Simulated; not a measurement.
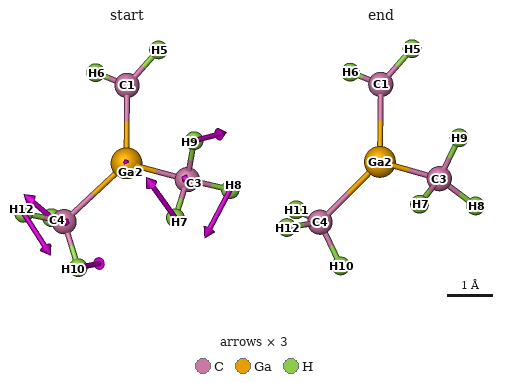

The structure of C$_{3}$H$_{8}$Ga (multiplicity 2) before (left) and after (right) a relaxation, at one scale. The purple arrows give the displacements, 3 times their true length.

A ball-and-stick model, seen from a free direction.

It is one of the separated products of a reaction.

The calculation used UKS PBE0-D4/def2-TZVP. Set-up: force threshold 0.005 eV/Å; at most 200 steps.

**Describe what moved and what it gained.**

The largest move after the best rigid fit is that of H7, 0.44 Å. Largest moves by element: H 0.44 Å, C 0.06 Å, Ga 0.03 Å. Among other motions, groups turn about Ga2–C3 by about 25°, Ga2–C4 by about 20°. The energy falls by 0.19 kJ/mol in 33 accepted moves (37 points after the start). Largest force component: 0.046 eV/Å at the start, 0.0039 eV/Å at the end. The line search rejected the trial steps at points 9, 17, 19, 33 of the run, counted from 0. The forces were under the threshold at step 20 (counted from 0), but the run went on from there. The run took about 60 s of wall time on a shared GPU.

Hardware: one NVIDIA H100 GPU, with 4 threads of AMD EPYC 7R13. The host and GPU were shared, and the program was a development build.
